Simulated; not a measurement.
# Geometry relaxation, with input and output: Rh₂S

System: Rh₂S (3 atoms in the cell).
Method: DFT PBE, scalar-relativistic, plane waves, PAW, no spin polarisation.

The structure was made by swapping elements on the sites of another compound; it need not be a known phase. It belongs to a series of runs on one base structure; here: fluorite type (Fm-3m, No. 225). Figures and captions count atoms from 1; the log counts them from 0 in places.

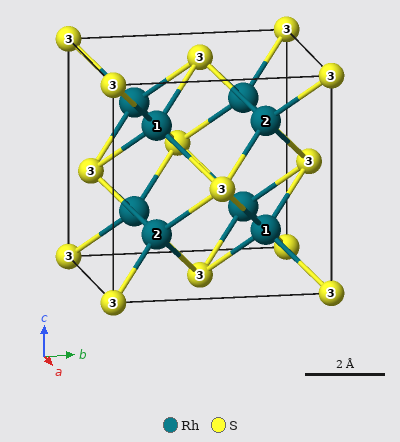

Figure 1. The input geometry (ball-and-stick view of the cell 4 times as large as that of the calculation, set on its symmetry axes, seen slightly off an axis; atoms are numbered from 1 in the order of the input).

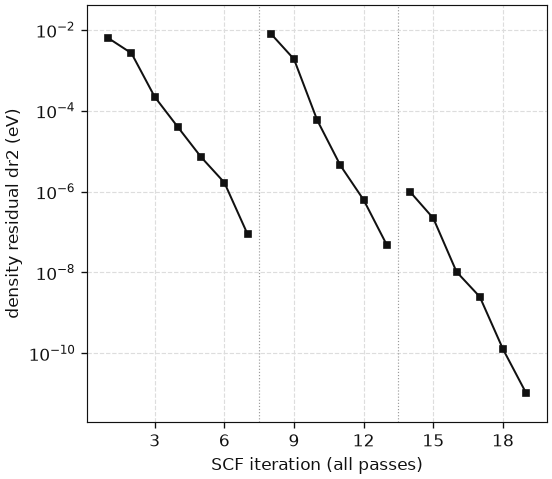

Figure 2. Convergence of the self-consistent field: density residual dr2 against the SCF iteration. The dotted lines part the SCF passes of the relaxation: geometry steps, rejected trials and re-solves on a re-selected basis. The passes take 7, 6 and 6 iterations.

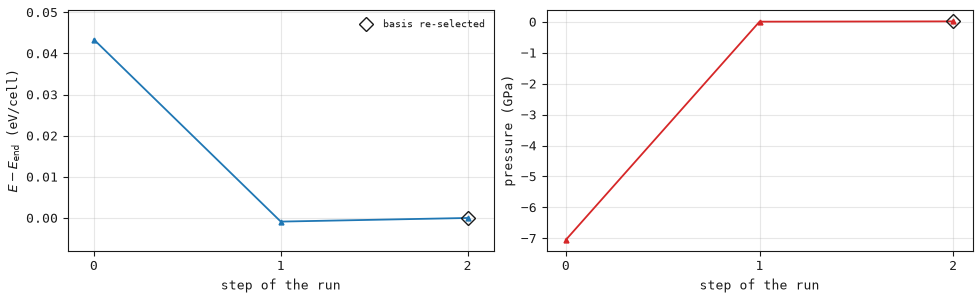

Figure 3. Progress of the relaxation, step by step (the first geometry is step 0 here and step 1 in the log).

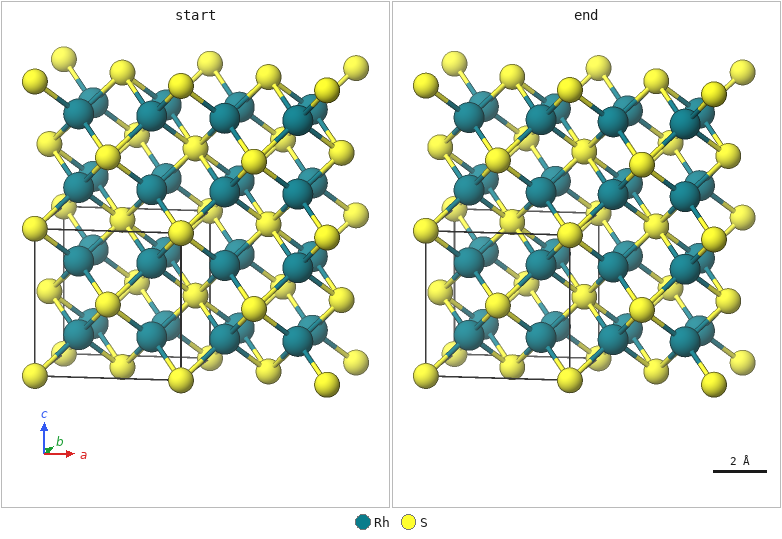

Figure 4. Before (left) and after (right) the relaxation, at one scale (ball-and-stick view of the cell 4 times as large as that of the calculation, set on its symmetry axes, repeated 2 × 1 × 2, seen slightly off an axis). The atoms keep their places relative to the cell (all moves are under 0.005 Å). The volume changes by −4.1 %, with a = b = c 5.676 → 5.597 Å (−1.4 %). Among the contacts that change: Rh1–S3 2.458 → 2.424 Å. The space group stays Fm-3m (No. 225). Over 1 geometry step the energy falls by 44.3 meV per cell of the calculation. All forces vanish by symmetry, so only the cell relaxes. Pressure: −7.05 GPa at the start and 0.02 GPa at the end. A last SCF at the same geometry on a re-selected plane-wave basis shifts the energy by +0.9 meV per cell of the calculation. (Atoms are counted from 1 in the order of the input.)

The input and output of the run follow.

### Input
```yaml
crystal:
  lattice:
    - [0.0, 2.8381900189, 2.8381900189]
    - [2.8381900189, 0.0, 2.8381900189]
    - [2.8381900189, 2.8381900189, 0.0]
  atoms:
    - { symbol: Rh, position: [0.25, 0.25, 0.25] }
    - { symbol: Rh, position: [0.75, 0.75, 0.75] }
    - { symbol: S, position: [0.0, 0.0, 0.0] }
basis:
  ecutwfc: 420
kpoints:
  mp_grid: { grid: [6, 6, 6] }
hamiltonian:
  xc: pbe
scf:
  occupations: { method: gaussian, width: 0.1 }
  lower_state_search: "off"
output:
  forces: true
  stress: true
  eigenvalues: true
relax:
  adjacent_minimum: "off"
  f_tol: 0.04
  max_steps: 70
  cell: { stress_tol: 0.4 }
```

Launched with:
```bash
dft run input.yaml --threads 1 --pin off --max-ram 2560MiB --backend cpu --events-out ev --progress --plain --runs-dir out
```

### What the program printed
```
Engine: dft, aarch64-unknown-linux-gnu
Pseudopotentials: kind: paw
Pseudopotential: Rh, paw, valence charge 17, recommended cutoff 420 eV (normal), Rh.paw
Pseudopotential: S, paw, valence charge 6, recommended cutoff 420 eV (normal), S.paw
Functional definition: PBE
  parameter kappa = 0.804
  parameter beta = 0.06672455060314922
  exchange = pbe_x(kappa = kappa, mu = beta*pi^2/3)
  correlation = pbe_c(beta = beta)
Crystal: 3 atoms, lattice volume = 45.725 Å³
Basis set: ecut = 420 eV, 893 PW (Γ), exchange–correlation on 54×54×54 points (8 copies of the dense FFT grid, shifted against one another)
Bands: 24, of which v1, the nominal top of the filled ones, is band 20 counted from 1 (19 counted from 0)
Symmetry: 48 space group operations
Space group: Fm-3m (ITA 225), of the structure as read, at distance tolerance 3.6e-5 Å
k-points: 16 of 216
Non-local potential: Rh, projectors of the file, l = 0: 3, l = 1: 2, l = 2: 2, l = 3: 1
Non-local potential: S, projectors of the file, l = 0: 2, l = 1: 2, l = 2: 2
PAW form: soft (Blöchl's): semilocal exchange-correlation on the pseudo side does not see the compensation charge
PAW one-centre angular grid: Rh, 590 points (default); XC on 64 Gauss nodes
PAW one-centre angular grid: S, 110 points (default); XC on 64 Gauss nodes
Initial density: superposition of atomic densities (neutral atoms: chi_scale 0, normalization atom), corrected by the library's trained network
Initial wavefunctions: pseudopotential atomic-orbital guess
Functional: x = pbe(κ = 0.804, μ = 0.2195149727645171), c = pbe(β = 0.06672455060314922)
SCF iter   1: F=—  HF=-13708.202455 eV  |F-HF|=—  |Δ(HF+E_count)|=         —  Δρ=3.57e-3  dr2=6.28e-3  ethr=1.77e-3  ⟨swp⟩=5.1  Hψ=1606  notcnv=0
preconditioner: auto → Kerker (q_TF=auto, 2.668 Å⁻¹)  [metal: Δε(μ)=0.065 eV  Ē_g=7.174 eV  σ=0.100 eV  W_gap=0.35  n_scr=14 (ndim 8)  ℏωp=26.9 eV  f_vac=0.010  D(μ)=1.79/eV (n_scr^D=14)]
SCF iter   2: F=—  HF=-13708.203408 eV  |F-HF|=—  |Δ(HF+E_count)|=   9.53e-4  Δρ=2.19e-3  dr2=2.65e-3  ethr=1.57e-5  ⟨swp⟩=2.1  Hψ=634  notcnv=0
SCF iter   3: F=—  HF=-13708.203242 eV  |F-HF|=—  |Δ(HF+E_count)|=   1.66e-4  Δρ=6.54e-4  dr2=2.21e-4  ethr=6.62e-6  ⟨swp⟩=2.0  Hψ=554  notcnv=0
SCF iter   4: F=—  HF=-13708.203229 eV  |F-HF|=—  |Δ(HF+E_count)|=   1.33e-5  Δρ=2.32e-4  dr2=3.93e-5  ethr=5.51e-7  ⟨swp⟩=2.4  Hψ=558  notcnv=0
SCF iter   5: F=—  HF=-13708.203209 eV  |F-HF|=—  |Δ(HF+E_count)|=   1.96e-5  Δρ=1.10e-4  dr2=7.11e-6  ethr=9.83e-8  ⟨swp⟩=2.0  Hψ=533  notcnv=0
SCF iter   6: F=—  HF=-13708.203211 eV  |F-HF|=—  |Δ(HF+E_count)|=   1.95e-6  Δρ=5.44e-5  dr2=1.67e-6  ethr=1.78e-8  ⟨swp⟩=2.2  Hψ=468  notcnv=0
SCF iter   7: F=-13708.203211 eV  HF=-13708.203211 eV  |F-HF|=5.45e-8  |Δ(HF+E_count)|=   1.27e-7  Δρ=1.28e-5  dr2=8.82e-8  ethr=2.50e-10  ⟨swp⟩=3.1  Hψ=1574  notcnv=0
SCF 1 converged in 7 iterations: F = -13708.203211 eV  dr2 = 8.82e-8
  greatest PAW one-centre occupation: 1.000 electrons in one spin orbital (limit 2), on the Rh atom at site 1 (counted from 0), in its partial waves of l = 0
relax step   1: F+E_penalty+E_count = -13708.20321076 eV  Δ(F+E_penalty+E_count) = +0.000e0 eV  max|allowed force component| = 2.313e-18 eV/Å  Δτ_max = 0.0000 Å  P = -7.049 GPa  Ω = 45.725 Å³  (7 SCF iters, dr2 threshold 1.00e-7 eV, accepted)
Crystal: 3 atoms, lattice volume = 43.835 Å³
Basis set: ecut = 420 eV, 869 PW (Γ), exchange–correlation on 54×54×54 points (8 copies of the dense FFT grid, shifted against one another)
Initial density: handed on by an earlier stage of this run
Initial wavefunctions: those handed on with the density
iter 1 solved again at ethr=2.32e-5 eV; its pass at ethr=3.10e-3 eV (dr2=9.29e-3 eV) is discarded
SCF iter   1: F=—  HF=-13708.249108 eV  |F-HF|=—  |Δ(HF+E_count)|=         —  Δρ=3.85e-3  dr2=8.11e-3  ethr=2.32e-5  ⟨swp⟩=1.1  Hψ=1904  notcnv=0
preconditioner: auto → Kerker (q_TF=auto, 2.687 Å⁻¹)  [metal: Δε(μ)=0.019 eV  Ē_g=7.490 eV  σ=0.100 eV  W_gap=0.11  n_scr=14 (ndim 8)  ℏωp=27.5 eV  f_vac=0.003  D(μ)=2.09/eV (n_scr^D=14)]
SCF iter   2: F=—  HF=-13708.247815 eV  |F-HF|=—  |Δ(HF+E_count)|=   1.29e-3  Δρ=1.86e-3  dr2=1.89e-3  ethr=2.03e-5  ⟨swp⟩=1.0  Hψ=384  notcnv=0
SCF iter   3: F=—  HF=-13708.247495 eV  |F-HF|=—  |Δ(HF+E_count)|=   3.20e-4  Δρ=4.19e-4  dr2=5.83e-5  ethr=4.72e-6  ⟨swp⟩=2.1  Hψ=514  notcnv=0
SCF iter   4: F=—  HF=-13708.247466 eV  |F-HF|=—  |Δ(HF+E_count)|=   2.98e-5  Δρ=9.11e-5  dr2=4.41e-6  ethr=1.46e-7  ⟨swp⟩=2.3  Hψ=603  notcnv=0
SCF iter   5: F=—  HF=-13708.247465 eV  |F-HF|=—  |Δ(HF+E_count)|=   9.35e-8  Δρ=2.94e-5  dr2=6.20e-7  ethr=1.10e-8  ⟨swp⟩=2.4  Hψ=611  notcnv=0
SCF iter   6: F=-13708.247466 eV  HF=-13708.247466 eV  |F-HF|=1.03e-8  |Δ(HF+E_count)|=   1.68e-8  Δρ=8.16e-6  dr2=4.73e-8  ethr=7.50e-10  ⟨swp⟩=4.6  Hψ=1400  notcnv=0
SCF 2 converged in 6 iterations: F = -13708.247466 eV  dr2 = 4.73e-8
relax step   2: F+E_penalty+E_count = -13708.24746552 eV  Δ(F+E_penalty+E_count) = -4.425e-2 eV  max|allowed force component| = 1.773e-17 eV/Å  Δτ_max = 0.0000 Å  P = +0.006 GPa  Ω = 43.835 Å³  energy of the carried Pulay correction = +8.568e-4 eV  (6 SCF iters, dr2 threshold 3.00e-7 eV, accepted)
Initial wavefunctions: pseudopotential atomic-orbital guess (no wavefunctions were taken with the density)
iter 1 solved again at ethr=1.99e-7 eV; its pass at ethr=3.10e-3 eV (dr2=7.95e-5 eV) is discarded
SCF iter   1: F=—  HF=-13708.246606 eV  |F-HF|=—  |Δ(HF+E_count)|=         —  Δρ=1.11e-4  dr2=9.83e-7  ethr=1.99e-7  ⟨swp⟩=3.0  Hψ=2679  notcnv=0
preconditioner: auto → Kerker (q_TF=auto, 2.687 Å⁻¹)  [metal: Δε(μ)=0.015 eV  Ē_g=7.491 eV  σ=0.100 eV  W_gap=0.08  n_scr=14 (ndim 8)  ℏωp=27.5 eV  f_vac=0.006  D(μ)=2.22/eV (n_scr^D=14)]
SCF iter   2: F=—  HF=-13708.246586 eV  |F-HF|=—  |Δ(HF+E_count)|=   1.96e-5  Δρ=5.60e-5  dr2=2.18e-7  ethr=2.46e-9  ⟨swp⟩=2.8  Hψ=709  notcnv=0
SCF iter   3: F=—  HF=-13708.246586 eV  |F-HF|=—  |Δ(HF+E_count)|=   1.61e-7  Δρ=7.55e-6  dr2=1.03e-8  ethr=5.46e-10  ⟨swp⟩=2.2  Hψ=680  notcnv=0
SCF iter   4: F=—  HF=-13708.246586 eV  |F-HF|=—  |Δ(HF+E_count)|=   7.79e-9  Δρ=1.78e-6  dr2=2.49e-9  ethr=2.58e-11  ⟨swp⟩=2.4  Hψ=576  notcnv=0
iter 5 did not close the SCF: its close was put off for the readings that it lacked (scf_convergence_deferred on its scf_iter line)
SCF iter   5: F=-13708.246586 eV  HF=-13708.246586 eV  |F-HF|=1.82e-11  |Δ(HF+E_count)|=  8.51e-10  Δρ=5.44e-7  dr2=1.26e-10  ethr=6.23e-12  ⟨swp⟩=2.1  Hψ=544  notcnv=0
SCF iter   6: F=-13708.246586 eV  HF=-13708.246586 eV  |F-HF|=1.09e-11  |Δ(HF+E_count)|=  5.09e-11  Δρ=1.51e-7  dr2=1.02e-11  ethr=1.00e-12  ⟨swp⟩=2.0  Hψ=1216  notcnv=0
SCF 3 converged in 6 iterations: F = -13708.246586 eV  dr2 = 1.02e-11
relax step   3: F+E_penalty+E_count = -13708.24658627 eV  Δ(F+E_penalty+E_count) = +8.793e-4 eV  max|allowed force component| = 2.082e-17 eV/Å  Δτ_max = 0.0000 Å  P = +0.016 GPa  Ω = 43.835 Å³  stress off target by 1.58e-2 GPa  SCF on the basis re-selected at this cell (its energy is not comparable with the rows above)  (6 SCF iters)
basis re-selected at this cell: Δ(F+E_penalty+E_count) = +8.793e-4 eV, ΔP = +0.009 GPa vs the last step (what re-selecting the basis moved, of the pressure what is left beyond the Pulay correction that the steps carried, after the strain that the cell walked since its last selection, with what the two solves' SCF thresholds leave and, on support functions, any second-order correction that the steps lacked; it is no measure of the basis error at this ecutwfc). This SCF's stress stands 1.58e-2 GPa from its target on what of the cell is left free (relax.cell.stress_tol is 4.00e-1 GPa) and its largest allowed force component is 2.08e-17 eV/Å (relax.f_tol is 4.00e-2 eV/Å): within both
SCF converged after 6 iterations
Free energy (F): -13708.246586 eV
Harris-Foulkes:  -13708.246586 eV  (|F-HF|=1.09e-11)
Internal energy: -13708.235467 eV  (E = F + TS)
E sigma→0 (E₀):  -13708.241026 eV
Entropy (-TS):   -0.011120 eV (-3.707 meV/atom)
Fermi energy:    18.142772 eV
--- Per-component energies (eV) ---
  E_band       = -270.433680
  E_kinetic    = 1261.617864
  E_local      = -4005.338346  (includes V_loc(G=0)·N_el)
  E_nonlocal   = 742.369181
  E_hartree    = 1464.504345
  E_xc         = -541.803967
  E_vxc        = -646.014215  (∫ρ·V_xc dr)
  E_paw        = -7777.240403  (= ΣΔE_a)
  E_vpaw       = -552.078908  (= ΣTr[D̂ρ^β])
  E_aug_tail   = 0.001845  (compensation charges beyond the density's cutoff)
  E_ewald      = -4852.345985
  E_smearing   = -0.011120  (= −TS)
  E_closure    = 0.000000  (closes the sum)
  Σ components = -13708.246586   (vs F -13708.246586, Δ=0.00e0)
--- Forces (eV/Å), atoms counted from 1 ---
  atom   1  Rh     0.00000000     0.00000000     0.00000000
  atom   2  Rh    -0.00000000    -0.00000000    -0.00000000
  atom   3  S     -0.00000000     0.00000000    -0.00000000
  max |Σ_I F_I| component: 6.94e-18 eV/Å
--- Stress (GPa, compression-positive) ---
        0.015835      -0.000000       0.000000
       -0.000000       0.015835       0.000000
        0.000000       0.000000       0.015835
  P = ⅓ Tr σ = 0.0158 GPa (0.158 kbar)
--- Band table (eV; the first three rows and the last of 16) ---
  k-point 0: bands = ["-60.7911", "-60.7210", "-28.8097", "-28.8097", "-28.8097", "-28.5959", "-28.5959", "-28.5959", "1.8733", "10.3116", "10.3116", "10.3116", "12.8657", "12.8657", "16.8389", "16.8389", "16.8389", "17.2111", "18.3160", "18.3160", "19.7518", "19.7518", "19.7518", "23.0328"]
  k-point 1: bands = ["-60.7863", "-60.7256", "-28.7979", "-28.7960", "-28.7960", "-28.6133", "-28.6109", "-28.6109", "2.0298", "10.2395", "10.4755", "10.4755", "13.1122", "13.1122", "16.2745", "16.4929", "16.4929", "17.6401", "17.6401", "17.8695", "19.2779", "19.7076", "19.7076", "22.5874"]
  k-point 2: bands = ["-60.7733", "-60.7383", "-28.7645", "-28.7583", "-28.7583", "-28.6583", "-28.6514", "-28.6514", "2.3523", "10.2741", "10.8552", "10.8552", "13.8225", "13.8225", "15.3835", "15.6943", "15.6943", "16.3993", "16.3993", "17.0863", "19.7156", "19.7372", "19.7372", "23.1782"]
  k-point 15: bands = ["-60.7614", "-60.7497", "-28.8703", "-28.8510", "-28.7753", "-28.6397", "-28.5652", "-28.5531", "2.6940", "10.1173", "11.1996", "11.8358", "13.8423", "13.8693", "13.9345", "15.3880", "15.8005", "15.9428", "16.2544", "16.7529", "18.2601", "18.3266", "23.1214", "24.2932"]
--- Relaxed structure (2 steps of the walk, 2 accepted, 1 SCFs on fresh bases) ---
  F+E_penalty+E_count = -13708.24658627 eV   max|allowed force component| = 2.082e-17 eV/Å   (the final SCF, on the basis selected at the relaxed cell)
  cell:  # Å, volume = 43.8350 Å³
    - [-1.9107645123358464e-34, 2.798531799461276, 2.7985317994612764]
    - [2.798531799461276, -3.4393761222045238e-34, 2.7985317994612764]
    - [2.798531799461276, 2.798531799461276, -5.604909236185149e-34]
  atoms:
    - { symbol: Rh, position: [0.25000000000000006, 0.25000000000000006, 0.24999999999999994] }
    - { symbol: Rh, position: [0.75, 0.75, 0.75] }
    - { symbol: S, position: [3.5436789246127633e-34, -4.938531267279489e-34, -1.6964420383784506e-34] }
```

### Trajectory as extended XYZ (Å, eV, eV/Å), 3 frames, from step=1 to step=3
```
3
Lattice="0.0000 2.8382 2.8382 2.8382 0.0000 2.8382 2.8382 2.8382 0.0000" Properties=species:S:1:pos:R:3:forces:R:3 step=1 energy=-13708.20321 pressure_GPa=-7.05
Rh    1.4191    1.4191    1.4191    0.0000   0.0000   0.0000
Rh    4.2573    4.2573    4.2573    0.0000   0.0000   0.0000
S     0.0000    0.0000    0.0000    0.0000   0.0000   0.0000
3
Lattice="0.0000 2.7985 2.7985 2.7985 0.0000 2.7985 2.7985 2.7985 0.0000" Properties=species:S:1:pos:R:3:forces:R:3 step=2 energy=-13708.24747 pressure_GPa=0.01
Rh    1.3993    1.3993    1.3993    0.0000   0.0000   0.0000
Rh    4.1978    4.1978    4.1978    0.0000   0.0000   0.0000
S     0.0000    0.0000    0.0000    0.0000   0.0000   0.0000
3
Lattice="0.0000 2.7985 2.7985 2.7985 0.0000 2.7985 2.7985 2.7985 0.0000" Properties=species:S:1:pos:R:3:forces:R:3 step=3 energy=-13708.24659 pressure_GPa=0.02
Rh    1.3993    1.3993    1.3993    0.0000   0.0000   0.0000
Rh    4.1978    4.1978    4.1978    0.0000   0.0000   0.0000
S     0.0000    0.0000    0.0000    0.0000   0.0000   0.0000
```

### Summary

```tsv
quantity	value
outcome	converged
space group (tolerance 0.01 Å)	Fm-3m (225)
electrons treated	40
free energy	−13708.2466 eV
Fermi energy	18.143 eV
gap on the k-point mesh	none (metallic)
pressure	0.02 GPa
final volume	43.83 Å³
largest force (length of the vector) at the end	under 0.001 eV/Å
final cell	a = 3.958 Å, b = 3.958 Å, c = 3.958 Å, α = 60.00°, β = 60.00°, γ = 60.00°
hardware	1 thread of Arm Neoverse N1, 54 GiB of memory available, shared host
wall time	6.7 s
peak memory	0.3 GiB
```
